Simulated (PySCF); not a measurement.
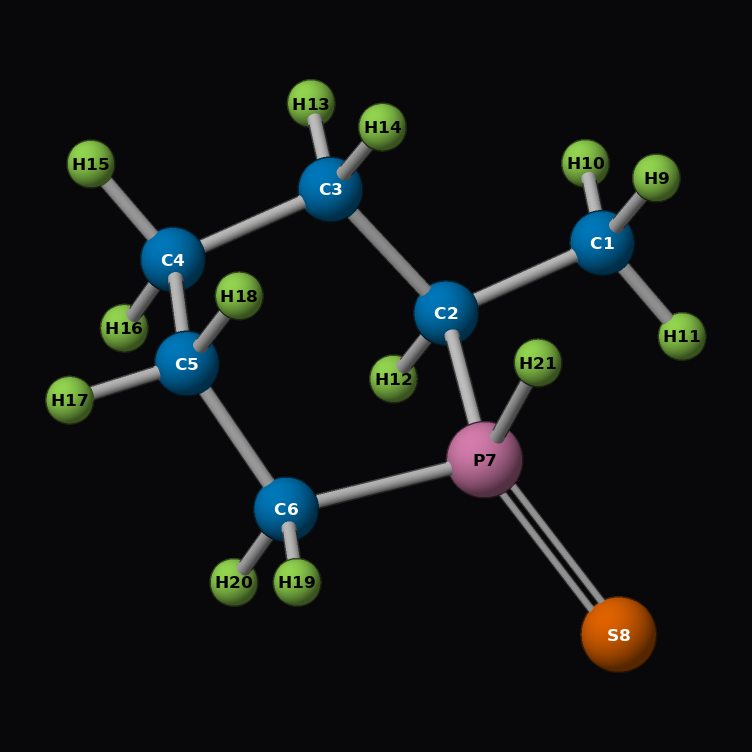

The questions are on isotropic NMR shieldings of the C atoms. Computed geometry: GFN2-xTB optimisation. No frequency run is at hand to confirm it as a minimum. Level of theory: GIAO PBE0/pcSseg-1 NMR shielding, non-relativistic, gas phase (PySCF 2.14.0).

Q: Which C atom is the most shielded (lowest chemical shift)?

A: C1 (168.4 ppm).

Q: Which C atom is the least shielded (highest chemical shift)?

A: C2 (143.0 ppm).

Q: How wide is the range of C shifts?

A: 25.4 ppm.

List the isotropic NMR shieldings of the C atoms.

```tsv
atom	σ (ppm)
C1	168.4
C2	143.0
C3	150.1
C4	155.9
C5	157.9
C6	148.1
```

The geometry is semi-empirical. Around P such bond lengths and angles can be off by a tenth of an ångström or more and by several degrees, and values that hang on the shape move with them.

Time and hardware: the PBE0/pcSseg-1 NMR shielding run behind this (21 atoms in its input) needed 78 s of wall time on one thread of Arm Neoverse N1, with a peak memory of 0.97 GiB. The host was shared with other jobs.
